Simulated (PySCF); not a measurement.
Excited-state calculation, with input and output: C4H9P

C4H9P, SMILES C=CP(C)C, computed with TDDFT B3LYP/def2-SVPD, vertical, gas phase, core orbitals frozen in the response (PySCF 2.14.0).

The geometry comes from this level: GFN2-xTB, normal-mode sample at 600 K. It belongs to a series of runs on one base structure; here: normal-mode sample 4 at 600 K.

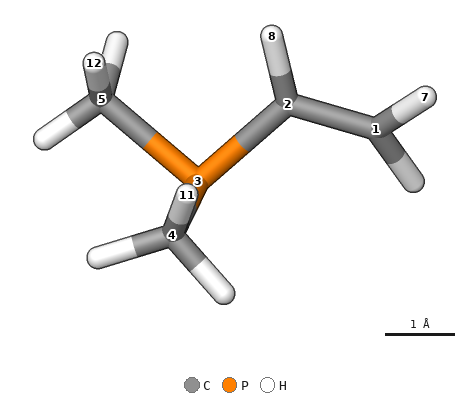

*The input geometry (stick view, seen at a tilt; atoms are numbered from 1 in the order of the input).*

Bond lengths as drawn: C–C 1.33 Å, C–H 1.04 to 1.18 Å and C–P 1.83 to 1.90 Å.

Summary

- outcome: converged
- total energy: −498.953026 hartree
- HOMO: −6.45 eV
- LUMO: −0.66 eV
- dipole moment: 1.09 D
- mean polarisability: 81.57 a.u.
- lowest singlet excitation: 4.86 eV
- hardware: 1 CPU thread, shared host
- wall time: 20 s
- peak memory: 0.73 GiB

Input file
```
{"job": {"kind": "uv", "xc": "B3LYP", "basis": "def2-SVPD", "nstates": 5, "ntriplets": 2}, "charge": 0, "multiplicity": 1}
C      2.066960    -1.000971    -0.650727
C      1.260953    -0.089217    -0.109783
P     -0.374555     0.267683    -0.836779
C     -1.350274    -1.001082     0.186481
C     -0.803131     1.748587     0.190055
H      2.145860    -1.342548    -1.765949
H      2.830987    -1.525725    -0.032687
H      1.570094     0.270969     0.965804
H     -2.394837    -0.554015     0.206445
H     -1.240245    -1.894671    -0.508813
H     -0.942879    -1.290715     1.156727
H     -0.710919     1.532671     1.292650
H     -1.780851     1.974271    -0.079796
H     -0.049326     2.555792     0.002075
```

The first line tells a small driver script what to run in PySCF; the rest is the geometry in Å.

Launched with:
```bash
OMP_NUM_THREADS=1 python <driver script> task.json out
```

What the program printed
```
coarse grid: 11552 points
cycle   1  E = -498.8333035054  dE =  8.561e-02  |g| = 4.213e-01  |ddm| = 5.044e+00
cycle   2  E = -498.8076635088  dE =  2.564e-02  |g| = 5.193e-01  |ddm| = 1.290e+00
cycle   3  E = -498.8825171942  dE = -7.485e-02  |g| = 5.246e-02  |ddm| = 6.488e-01
cycle   4  E = -498.8829820226  dE = -4.648e-04  |g| = 3.579e-02  |ddm| = 1.314e-01
cycle   5  E = -498.8833085701  dE = -3.265e-04  |g| = 7.933e-03  |ddm| = 4.808e-02
cycle   6  E = -498.8833273363  dE = -1.877e-05  |g| = 1.759e-03  |ddm| = 1.763e-02
cycle   7  E = -498.8833281692  dE = -8.328e-07  |g| = 4.914e-04  |ddm| = 3.500e-03
final grid: 105112 points
cycle   8  E = -498.9530223974  dE = -2.700e-05  |g| = 3.562e-03  |ddm| = 8.611e-02
cycle   9  E = -498.9530204599  dE =  1.938e-06  |g| = 4.468e-03  |ddm| = 1.230e-02
cycle  10  E = -498.9530259187  dE = -5.459e-06  |g| = 5.219e-04  |ddm| = 5.862e-03
cycle  11  E = -498.9530259824  dE = -6.368e-08  |g| = 2.016e-04  |ddm| = 8.663e-04
cycle  12  E = -498.9530259927  dE = -1.025e-08  |g| = 5.100e-05  |ddm| = 3.273e-04
cycle  13  E = -498.9530259935  dE = -7.756e-10  |g| = 1.272e-05  |ddm| = 1.265e-04
```

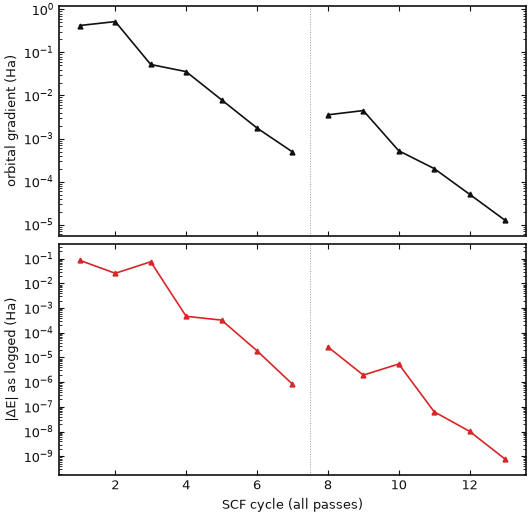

*Convergence of the self-consistent field: orbital gradient and size of the energy change against the SCF cycle. The dotted line marks the change from a coarse to the final integration grid.*

The first 7 cycles use a coarse grid, the final grid takes over at cycle 8, and the field converges after 13 cycles in all.

```
converged SCF energy = -498.9530259935

Static polarisability (au): isotropic 81.573, principal 69.953 76.761 98.004

Singlet excitations
state   eV       nm        f      main configurations
  1   4.8566    255.3   0.02604   H->L 0.95
  2   6.1941    200.2   0.04357   H->L+1 0.97
  3   6.2307    199.0   0.02740   H->L+2 0.95
  4   6.3419    195.5   0.09789   H-1->L 0.67, H->L+3 0.12, H-3->L 0.08
  5   6.5087    190.5   0.08481   H->L+3 0.77, H-1->L 0.12

Triplet excitations (Tamm-Dancoff, eV): 3.8124 4.9328
```

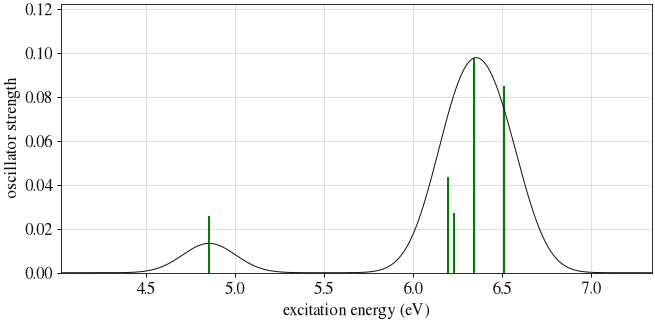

*Computed excitations as sticks (degenerate states added up, dark ones marked on the axis), with a Gaussian envelope of 0.35 eV full width at half maximum, scaled to the tallest.*

Of the 5 states the lowest lies at 4.86 eV (f = 0.026); the strongest line is at 6.34 eV, or 195 nm (f = 0.098).

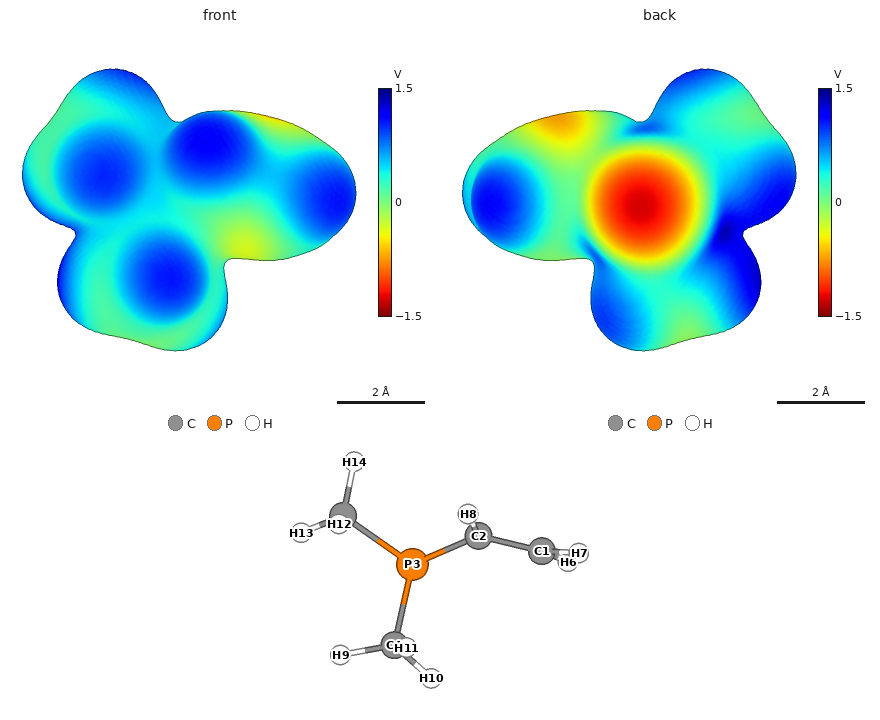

*The molecular electrostatic potential painted on the density surface at 0.004 e/bohr³, seen face on and from behind; red is negative and blue positive. The bare structure is drawn below in the same view.*

Its dipole moment is 1.09 D.

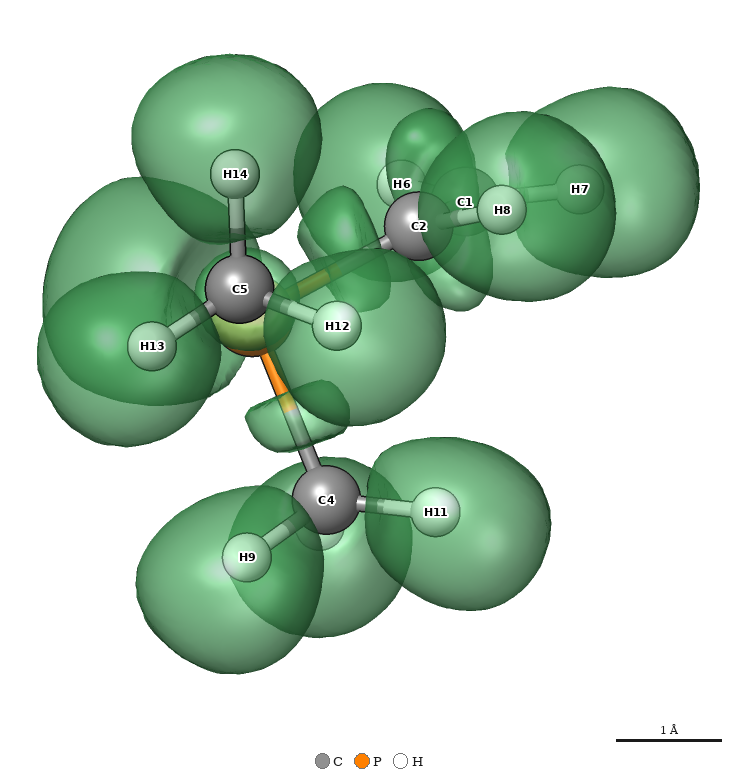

*Isosurface of the ELF at 0.8 (green), seen at an oblique angle. Only the valence region is drawn (cores and ρ < 0.01 e/Å³ removed).*

Along the contacts the grid gives the following. C–C (1.33 Å): the ELF peaks at about 0.95 between the atoms; a multiple bond by its length, whose ELF region spreads away from the axis. C–P (1.83 Å): the ELF peaks at about 0.95 between the atoms, which marks a covalent bond.

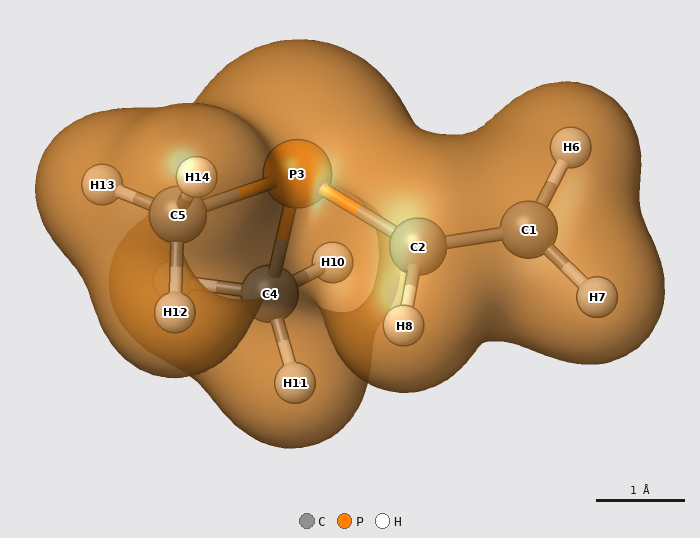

*Isosurface of the total electron density at 0.1 e/Å³ (orange), seen from the side.*

At this value the surface is in one piece. On the grid the lowest density along these lines, outside the cores, is 2.3 e/Å³ (C–C, 1.33 Å), 1 e/Å³ (C–P, 1.83 Å), 2.1 e/Å³ (C–H, 1.04 Å) and 0.96 e/Å³ (C–P, 1.90 Å).

Hardware used: one thread of Arm Neoverse V1. The machine was shared with other jobs.
